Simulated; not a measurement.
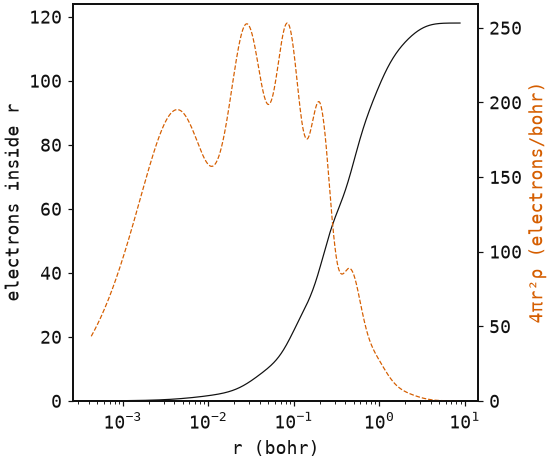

The neutral oganesson atom; electrons: [Rn] 5f14 6d10 7s2 7p6. Theory: scalar-relativistic Kohn-Sham, PBE, spin-polarised, spherical densities, finite nucleus (computed with the in-house radial solver).

```
Z 118
configuration [Rn] 5f14 6d10 7s2 7p6 6f0 7d0
relativity scalar-relativistic
functional pbe,pbe
spin polarised
nucleus finite rms 6.1352 fm
c 137.035999084
```

The plot shows the number of electrons inside radius r (solid) and the radial density 4πr²ρ (dashed).

### Describe it and give its main numbers.

The count levels off at 118 electrons. Half of them lie within 0.322 bohr, 90 % within 1.39 bohr and 99 % within 3.46 bohr. The radial density has minima at 0.0110, 0.0506, 0.142 and 0.365 bohr, where the count stands at 1.8, 10.4, 30.2 and 62.7; these part the shells that the density resolves.

Time and hardware: the run behind this took 0.37 s on one thread (processor not recorded).
